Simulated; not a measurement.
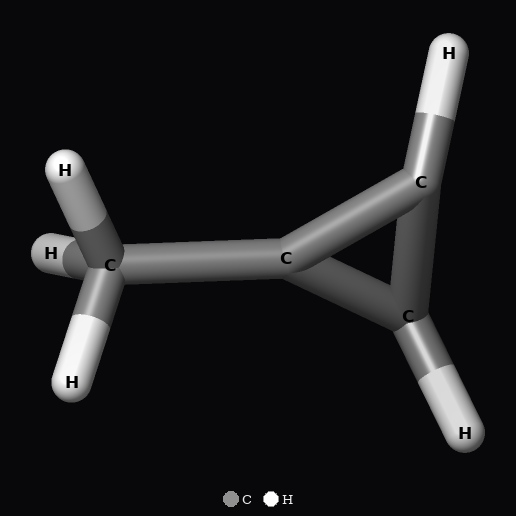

Charge −1, singlet. Computed geometry: PBE-D4/def2-SVPD optimisation. No frequency run is at hand to confirm it as a minimum. Level of theory: RKS PBE-D4/def2-SVPD.

Predict the main results.

The species is C4H5(-).
- dispersion correction: −17.0 kJ/mol

Time and hardware: a run of the calculation behind this (9 atoms in its input) took 29 s of wall time on 2 threads of AMD EPYC 7R32. The host was shared, so the time is rough. The program was a development build.
